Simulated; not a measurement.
# Vibrational spectrum of crystalline PtC

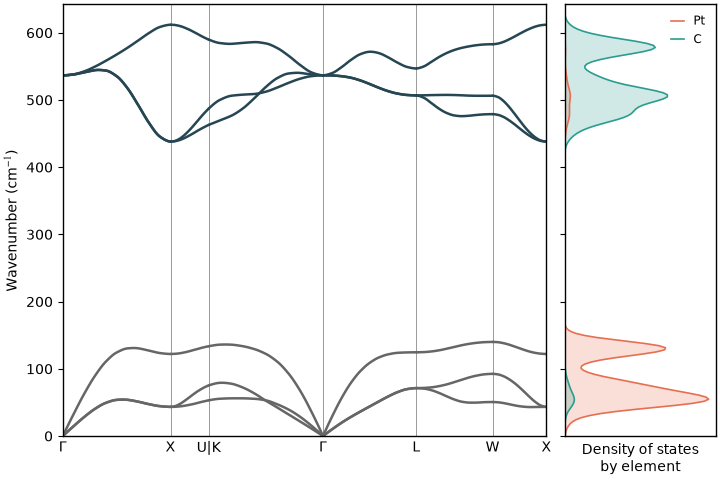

PtC (space group F4̄3m, No. 216), with a = 4.718 Å. Frequencies computed with PBE by linear response on a 4 × 4 × 4 mesh of wavevectors, at the computed lattice constants. Acoustic and optical branches have colours of their own. The density of states beside it is slightly smoothed.

Between 140 and 438 cm⁻¹ there are no modes; this gap parts the acoustic from the optical branches. Under the gap Pt carries about 95 % of the kinetic energy, over it C carries about 95 %. The slopes of the acoustic branches next to Γ give speeds of sound towards X of 2.1 km/s for the two transverse waves and 4.6 km/s for the longitudinal one. At 300 K the thermal energy kT corresponds to 209 cm⁻¹; the harmonic heat capacity then reaches 79 % of the classical 3R per mole of atoms. The zero-point energy comes to 56 meV per atom.

```
point              frequencies (cm⁻¹)
    Γ              0.0 (3×), 537 (3×)
    X   43.4 (2×), 122, 438 (2×), 612
 U, K  53.2, 75.3, 134, 463, 487, 590
    L   71.3 (2×), 125, 507 (2×), 547
    W  50.6, 92.5, 140, 479, 506, 583
```

The structure was drawn up for calculations; no measured crystal of this kind stands behind it.

The run (DFPT phonons, PBE, PtC, 2 atoms, k-mesh 16×16×16, cutoff 420 eV, q-mesh 4×4×4) took 8 min on 4 threads of Arm Neoverse V1, shared host.
